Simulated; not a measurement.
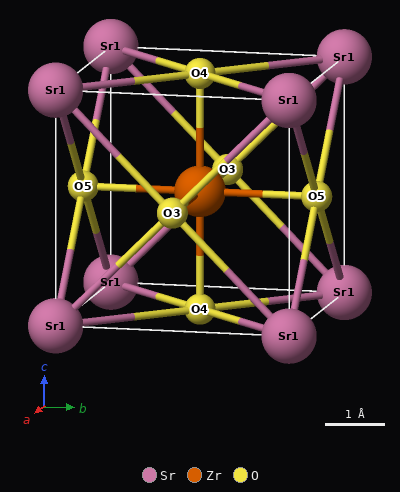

The structure (ball-and-stick view of the cell of the calculation, seen slightly off an axis; atoms are numbered from 1 in the order of the input). An atom can appear more than once, as a periodic image.

**Run report: SrZrO3, single-point calculation**

SrZrO3 (Pm-3m, 5 atoms in the cell), computed with DFT PBEsol, scalar-relativistic, plane waves, PAW, no spin polarisation.

It belongs to a series of runs on one base structure; here: bands on a fine mesh, Fermi surface. Figures and captions count atoms from 1; the log counts them from 0 in places.

The input
```yaml
crystal:
  lattice:
    - [4.0940027329, 0.0, 0.0]
    - [0.0, 4.0940027329, 0.0]
    - [0.0, 0.0, 4.0940027329]
  atoms:
    - { symbol: Sr, position: [0.0, 0.0, 0.0] }
    - { symbol: Zr, position: [0.5, 0.5, 0.5] }
    - { symbol: O, position: [0.0, 0.5, 0.5] }
    - { symbol: O, position: [0.5, 0.5, 0.0] }
    - { symbol: O, position: [0.5, 0.0, 0.5] }
basis:
  ecutwfc: 420
  ecutrho_ratio: 4
kpoints:
  mp_grid: { grid: [8, 8, 8] }
hamiltonian:
  xc: pbesol
scf:
  occupations: { method: gaussian, width: 0.05 }
output:
  forces: true
  stress: true
  eigenvalues: true
  eigenstates:
    nscf_kmesh: { grid: [12, 12, 12] }
    de_dk: true
    e_range: [-2.5, 5.85850491951]
  write_density: true
  write_potential: true
  elf: true
  volumetric_format: npy
```

Run as:
```bash
dft run input.yaml --threads 8 --pin off --max-ram 15360MiB --backend cpu --events-out ev --progress --plain --runs-dir out
```

Output
```
Engine: dft, aarch64-unknown-linux-gnu
Pseudopotentials: kind: paw
Pseudopotential: Sr, paw, valence charge 10, recommended cutoff 420 eV (normal), Sr.paw
Pseudopotential: Zr, paw, valence charge 12, recommended cutoff 420 eV (normal), Zr.paw
Pseudopotential: O, paw, valence charge 6, recommended cutoff 420 eV (normal), O.paw
Functional definition: PBEsol
  exchange = pbesol_x
  correlation = pbesol_c
Crystal: 5 atoms, lattice volume = 68.619 Å³
Basis set: ecut = 420 eV, 1357 PW (Γ), exchange–correlation on 60×60×60 points (8 copies of the dense FFT grid, shifted against one another)
Bands: 25, of which v1, the nominal top of the filled ones, is band 20 counted from 1 (19 counted from 0)
Symmetry: 48 space group operations
Space group: Pm-3m (ITA 221), of the structure as read, at distance tolerance 4.1e-5 Å
k-points: 35 of 512
Non-local potential: Sr, projectors of the file, l = 0: 3, l = 1: 2, l = 2: 2
Non-local potential: Zr, projectors of the file, l = 0: 3, l = 1: 2, l = 2: 2, l = 3: 2
Non-local potential: O, projectors of the file, l = 0: 2, l = 1: 2, l = 2: 1
PAW form: soft (Blöchl's): semilocal exchange-correlation on the pseudo side does not see the compensation charge
PAW frozen core: Sr, regenerated for the run's functional, and the local potential with it (the file was generated under x = pbe(κ = 0.804, μ = 0.2195149727645171), c = pbe(β = 0.06672455060314922))
PAW frozen core: Zr, regenerated for the run's functional, and the local potential with it (the file was generated under x = pbe(κ = 0.804, μ = 0.2195149727645171), c = pbe(β = 0.06672455060314922))
PAW frozen core: O, regenerated for the run's functional, and the local potential with it (the file was generated under x = pbe(κ = 0.804, μ = 0.2195149727645171), c = pbe(β = 0.06672455060314922))
PAW one-centre angular grid: Sr, 110 points (default); XC on 64 Gauss nodes
PAW one-centre angular grid: Zr, 590 points (default); XC on 64 Gauss nodes
PAW one-centre angular grid: O, 110 points (default); XC on 64 Gauss nodes
Initial density: superposition of atomic densities (neutral atoms: chi_scale 0, normalization atom), corrected by the library's trained network
Initial wavefunctions: pseudopotential atomic-orbital guess
Functional: x = pbesol(κ = 0.804, μ = 0.12345679012345678), c = pbesol(β = 0.046)
SCF iter   1: F=—  HF=-9312.316601 eV  |F-HF|=—  |Δ(HF+E_count)|=         —  Δρ=1.56e-2  dr2=1.41e-1  ethr=1.77e-3  ⟨swp⟩=7.6  Hψ=4837  notcnv=0
preconditioner: auto → Resta (q_TF=auto, 2.494 Å⁻¹)  ε∞=3.7  [insulator: Δε(μ)=3.113 eV  Ē_g=16.297 eV  σ=0.050 eV  W_gap=1.00  n_scr=18 (ndim 8)  ℏωp=26.9 eV  f_vac=0.001  D(μ)=0.00/eV (n_scr^D=0)  ε∞_Penn≈3.7]
SCF iter   2: F=—  HF=-9312.282723 eV  |F-HF|=—  |Δ(HF+E_count)|=   3.39e-2  Δρ=3.94e-3  dr2=6.05e-3  ethr=3.52e-4  ⟨swp⟩=2.3  Hψ=1669  notcnv=0  defer=34
SCF iter   3: F=—  HF=-9312.281392 eV  |F-HF|=—  |Δ(HF+E_count)|=   1.33e-3  Δρ=1.16e-3  dr2=7.38e-4  ethr=1.51e-5  ⟨swp⟩=2.0  Hψ=1374  notcnv=0  defer=35
SCF iter   4: F=—  HF=-9312.281341 eV  |F-HF|=—  |Δ(HF+E_count)|=   5.02e-5  Δρ=3.03e-4  dr2=3.02e-5  ethr=1.84e-6  ⟨swp⟩=2.3  Hψ=1510  notcnv=0  defer=35
SCF iter   5: F=—  HF=-9312.281322 eV  |F-HF|=—  |Δ(HF+E_count)|=   1.99e-5  Δρ=4.65e-5  dr2=7.94e-7  ethr=7.55e-8  ⟨swp⟩=2.0  Hψ=1219  notcnv=0  defer=35
SCF iter   6: F=—  HF=-9312.281321 eV  |F-HF|=—  |Δ(HF+E_count)|=   3.92e-7  Δρ=9.02e-6  dr2=3.74e-8  ethr=1.99e-9  ⟨swp⟩=2.1  Hψ=1293  notcnv=0  defer=35
SCF iter   7: F=—  HF=-9312.281321 eV  |F-HF|=—  |Δ(HF+E_count)|=   7.07e-8  Δρ=2.05e-6  dr2=3.21e-9  ethr=9.34e-11  ⟨swp⟩=2.0  Hψ=1314  notcnv=0  defer=35
SCF iter   8: F=—  HF=-9312.281321 eV  |F-HF|=—  |Δ(HF+E_count)|=  5.28e-10  Δρ=4.69e-7  dr2=2.16e-10  ethr=8.03e-12  ⟨swp⟩=2.1  Hψ=1161  notcnv=0  defer=35
SCF iter   9: F=-9312.281321 eV  HF=-9312.281321 eV  |F-HF|=1.82e-12  |Δ(HF+E_count)|=  2.36e-11  Δρ=8.70e-8  dr2=6.26e-12  ethr=1.00e-12  ⟨swp⟩=11.0  Hψ=5606  notcnv=0
SCF 1 converged in 9 iterations: F = -9312.281321 eV  dr2 = 6.26e-12
  greatest PAW one-centre occupation: 0.996 electrons in one spin orbital (limit 2), on the Zr atom at site 1 (counted from 0), in its partial waves of l = 0
```

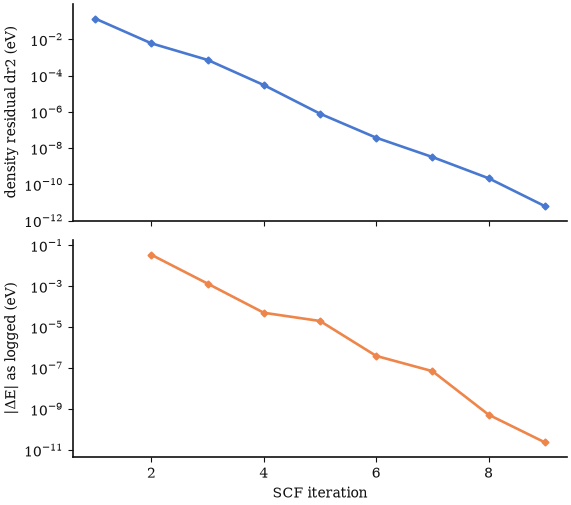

Convergence of the self-consistent field: density residual dr2 and size of the energy change against the SCF iteration. The residual falls at every step.

```
NSCF: frozen V_eff on 84 k-points
SCF converged after 9 iterations
Free energy (F): -9312.281321 eV
Harris-Foulkes:  -9312.281321 eV  (|F-HF|=1.82e-12)
Internal energy: -9312.281321 eV  (E = F + TS)
E sigma→0 (E₀):  -9312.281321 eV
Fermi energy:    11.064070 eV
--- Per-component energies (eV) ---
  E_band       = -155.036586
  E_kinetic    = 1111.042090
  E_local      = -2246.046070  (includes V_loc(G=0)·N_el)
  E_nonlocal   = 424.713149
  E_hartree    = 711.100796
  E_xc         = -555.313660
  E_vxc        = -638.402934  (∫ρ·V_xc dr)
  E_paw        = -6000.367859  (= ΣΔE_a)
  E_vpaw       = -228.551866  (= ΣTr[D̂ρ^β])
  E_aug_tail   = 0.007388  (compensation charges beyond the density's cutoff)
  E_ewald      = -2757.823086
  E_core_change = 0.405932  (= ΣΔE_core)
  E_smearing   = -0.000000  (= −TS)
  E_closure    = 0.000000  (closes the sum)
  Σ components = -9312.281321   (vs F -9312.281321, Δ=0.00e0)
--- Forces (eV/Å), atoms counted from 1 ---
  atom   1  Sr    -0.00000000    -0.00000000    -0.00000000
  atom   2  Zr     0.00000000    -0.00000000     0.00000000
  atom   3  O      0.00000000     0.00000000    -0.00000000
  atom   4  O      0.00000000    -0.00000000     0.00000000
  atom   5  O      0.00000000    -0.00000000    -0.00000000
  max |Σ_I F_I| component: 1.28e-28 eV/Å
--- Stress (GPa, compression-positive) ---
        4.563835       0.000000       0.000000
        0.000000       4.563835       0.000000
        0.000000       0.000000       4.563835
  P = ⅓ Tr σ = 4.5638 GPa (45.638 kbar)
--- Band table (eV; the first three rows and the last of 35) ---
  k-point 0: bands = ["-37.0939", "-23.7582", "-15.4088", "-15.4088", "-15.4088", "-7.2137", "-6.8174", "-6.8174", "-5.7394", "-5.7394", "-5.7394", "7.5877", "7.5877", "7.5877", "8.3123", "8.3123", "8.3123", "9.1607", "9.1607", "9.1607", "12.7433", "12.7433", "12.7433", "14.0812", "14.3357"]
  k-point 1: bands = ["-37.0932", "-23.7568", "-15.4624", "-15.4073", "-15.4073", "-7.2368", "-6.8134", "-6.7004", "-5.7369", "-5.7369", "-5.6454", "7.3987", "7.5414", "7.5414", "8.1524", "8.1524", "8.1963", "8.6267", "9.1223", "9.1223", "12.8021", "13.1285", "13.1285", "14.4162", "14.5644"]
  k-point 2: bands = ["-37.0915", "-23.7535", "-15.5865", "-15.4035", "-15.4035", "-7.3742", "-6.8038", "-6.2823", "-5.7309", "-5.7309", "-5.4546", "6.7781", "7.4239", "7.4239", "7.7225", "7.8201", "7.8201", "7.9407", "9.0687", "9.0687", "12.9569", "14.0364", "14.0364", "15.0202", "15.1655"]
  k-point 34: bands = ["-37.0798", "-23.7276", "-15.7348", "-15.7348", "-15.7348", "-5.9145", "-5.9145", "-5.9145", "-5.5608", "-5.5608", "-5.5608", "5.3791", "5.3791", "5.7955", "5.7955", "5.7955", "5.8504", "9.3848", "9.3848", "9.3848", "15.5912", "15.5912", "15.5912", "16.9853", "16.9853"]
--- Fermi surface from the table of eigenstates not read: on its mesh, or on one of the eight of every second point, the electrons fill whole bands (an insulator's do; a metal wants a denser output.eigenstates.nscf_kmesh) ---
```

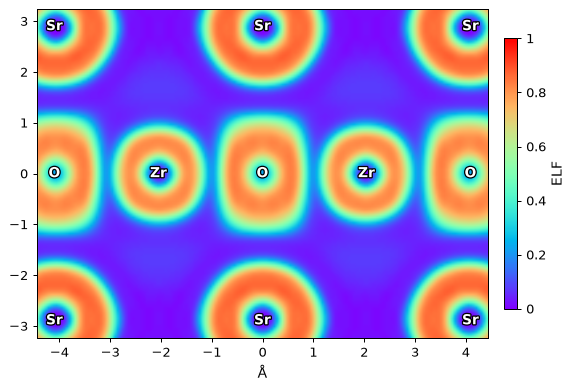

Electron localisation function on the (11̄0) plane of the conventional cell. The section cuts through Sr, Zr and O sites. Zr–O (2.05 Å): the ELF peaks at about 0.85 in the valence shell of O, 0.6 Å from its nucleus, and drops to about 0.20 between the two atoms. The strong features right at Sr and Zr lie inside the PAW spheres (semicore, d or f shells) and say nothing about bonding. The fields are those of the smooth PAW valence density.

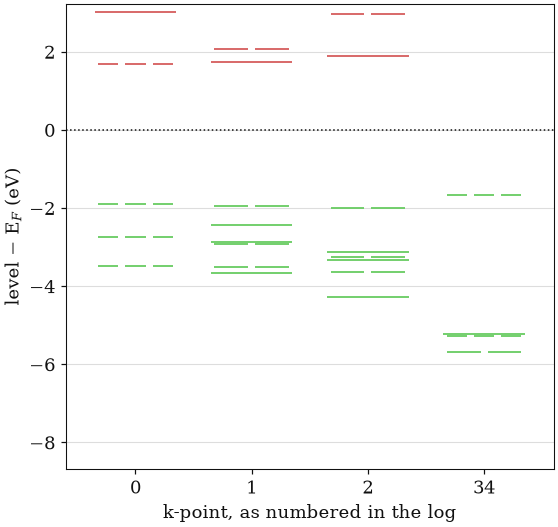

Kohn–Sham levels near the Fermi level (dotted) at the few k-points that the log prints; levels within 0.02 eV of each other stand side by side. Among these points the highest filled and lowest empty levels are 3.36 eV apart, which is the gap on the mesh.

Summary

| quantity | value |
| --- | --- |
| outcome | converged |
| space group (tolerance 0.01 Å) | Pm-3m (221) |
| electrons treated | 40 |
| free energy | −9312.2813 eV |
| Fermi energy | 11.064 eV |
| gap on the k-point mesh | 3.36 eV |
| pressure | 4.56 GPa |
| largest force (length of the vector) | under 0.001 eV/Å |
| hardware | 8 threads of Arm Neoverse V1, 112 GiB of memory available, shared host |
| wall time | 2.2 s (CPU time 14 s) |
| peak memory | 0.46 GiB |
